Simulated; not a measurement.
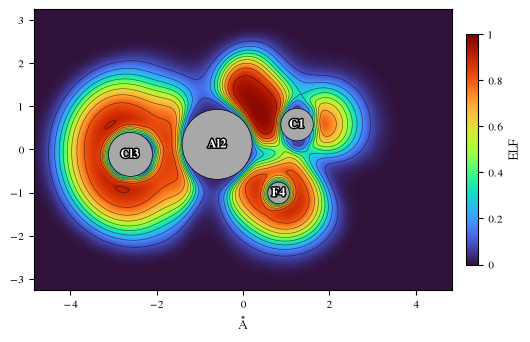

The picture shows: CH2AlClF (SMILES [CH2+][Al]([F])[Cl]) (charge +1). Electron localisation function on the plane of atoms Cl3, Al2 and F4. Grey discs cover the atomic cores.

Geometry: B3LYP-D3(BJ)/def2-SVP.

Computed with isolated molecule in a Gaussian basis; Kohn-Sham density functional theory, functional PBE0.

```xyz
6

C    -2.5856   -0.7581    1.4919
Al   -1.4453   -2.2790    1.3390
Cl   -0.1284   -3.8118    1.3965
F    -2.7681   -1.7663    0.2079
H    -3.5570   -0.7832    2.0032
H    -2.3506    0.2175    1.0461
```

### Describe what can be read from this map.

The plane passes through C, Al, Cl and F nuclei.
Al–F (1.81 Å): the ELF peaks at about 0.85 in the valence shell of F, 0.5 Å from its nucleus, and is about 0.35 at the midpoint.
C–Al (1.91 Å): the ELF peaks at about 0.90 in the valence shell of C, 0.7 Å from its nucleus, and is about 0.75 at the midpoint.
Al–Cl (2.02 Å): the ELF peaks at about 0.85 in the valence shell of Cl, 0.9 Å from its nucleus, and is about 0.75 at the midpoint.
The ELF also peaks beside F4 and Cl3, away from the bonds: lone-pair regions.

Run time: the run behind this (6 atoms in its input) took 4.2 s of wall time on one thread of Intel Xeon 6975P-C (Granite Rapids). The command was `dft run input.yaml --threads 1 --pin off --max-ram 2610MiB --events-out events.jsonl --progress --plain --runs-dir runs`. The host was shared, and the program was a development build.
